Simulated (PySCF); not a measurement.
Single-point calculation of GaCl

System: GaCl.
Method: RKS-based B3LYP, Ga def2-SVP, Cl def2-SVP; non-relativistic Hamiltonian; density fitting (PySCF 2.14.0).

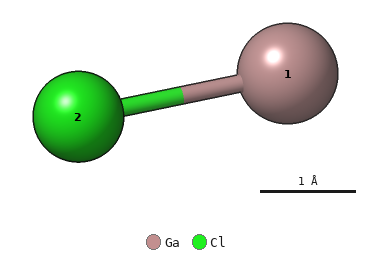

Figure 1. The input geometry (ball-and-stick view, seen at a tilt; atoms are numbered from 1 in the order of the input). Sticks mark near contacts.

## Key numbers

| quantity | value |
| --- | --- |
| outcome | converged |
| SCF energy | −2384.791522 hartree |
| hardware | 2 threads of Intel Xeon (Granite Rapids), 192 GiB of memory available, shared host |
| wall time | 0.7 s (CPU time 1.4 s) |
| peak memory | 0.23 GiB |

## Input file
```python
from pyscf import gto, scf, dft
mol = gto.M(atom='''
Ga     0.000000     0.000000     0.000000
Cl     0.000000     0.000000     2.341000''',
    basis={'Ga': 'def2-SVP', 'Cl': 'def2-SVP'},
    charge=0, spin=0)
mf = dft.RKS(mol, xc='B3LYP')
mf.grids.atom_grid = (50, 194)
aux = {'Ga': 'def2-universal-JKFIT', 'Cl': 'def2-universal-JKFIT'}
mf = mf.density_fit(auxbasis=aux)
mf.conv_tol = 1e-08
mf.diis_space = 10
mf.max_cycle = 60
mf.init_guess = 'minao'
mf.verbose = 4
mf.kernel()
```

The script is an equivalent of the set-up of the self-consistent field. The run itself was carried out by a driver, which started from the orbitals of the step before it where there was one and computed the further properties.

Run as:
```bash
OMP_NUM_THREADS=2 python axn.py task.json out
```

## Log
```
init E= -2384.16227942179
  HOMO = -0.27081323287536  LUMO = -0.0668710797530602  gap/eV = 5.54955
cycle= 1 E= -2384.7242735416  delta_E= -0.562  |g|= 0.53  |ddm|= 1.05
  HOMO = -0.199379513529376  LUMO = -0.0930911055095045  gap/eV = 2.89225
cycle= 2 E= -2384.38666395967  delta_E= 0.338  |g|= 1.18  |ddm|= 1.71
  HOMO = -0.27265288985524  LUMO = -0.0700199910966837  gap/eV = 5.51392
cycle= 3 E= -2384.78710101273  delta_E= -0.4  |g|= 0.14  |ddm|= 1.27
  HOMO = -0.265014957148443  LUMO = -0.0735983063531894  gap/eV = 5.20871
cycle= 4 E= -2384.79083470263  delta_E= -0.00373  |g|= 0.053  |ddm|= 0.191
  HOMO = -0.268763209848145  LUMO = -0.0734492550519249  gap/eV = 5.31476
cycle= 5 E= -2384.79150359291  delta_E= -0.000669  |g|= 0.00607  |ddm|= 0.0505
  HOMO = -0.26839215233701  LUMO = -0.0724444715189878  gap/eV = 5.33201
cycle= 6 E= -2384.79152212832  delta_E= -1.85e-05  |g|= 0.000436  |ddm|= 0.0118
  HOMO = -0.268474168351934  LUMO = -0.0725110468768231  gap/eV = 5.33243
cycle= 7 E= -2384.79152220021  delta_E= -7.19e-08  |g|= 0.000101  |ddm|= 0.000887
  HOMO = -0.268470544272261  LUMO = -0.0725138087442113  gap/eV = 5.33225
cycle= 8 E= -2384.79152220305  delta_E= -2.84e-09  |g|= 3.1e-05  |ddm|= 0.000127
  HOMO = -0.268467362799043  LUMO = -0.0725172782867177  gap/eV = 5.33207
```

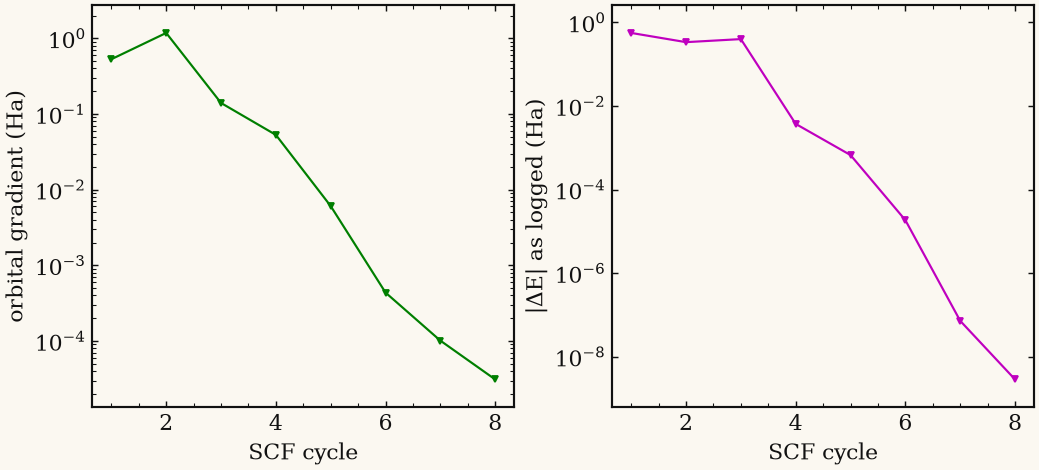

Figure 2. Convergence of the self-consistent field: orbital gradient and size of the energy change against the SCF cycle. The residual comes down, with one marked jump up, by a factor of about 2, at step 2.

```
Extra cycle  E= -2384.79152220284  delta_E= 2.07e-10  |g|= 3.98e-05  |ddm|= 8.66e-05
converged SCF energy = -2384.79152220284
```
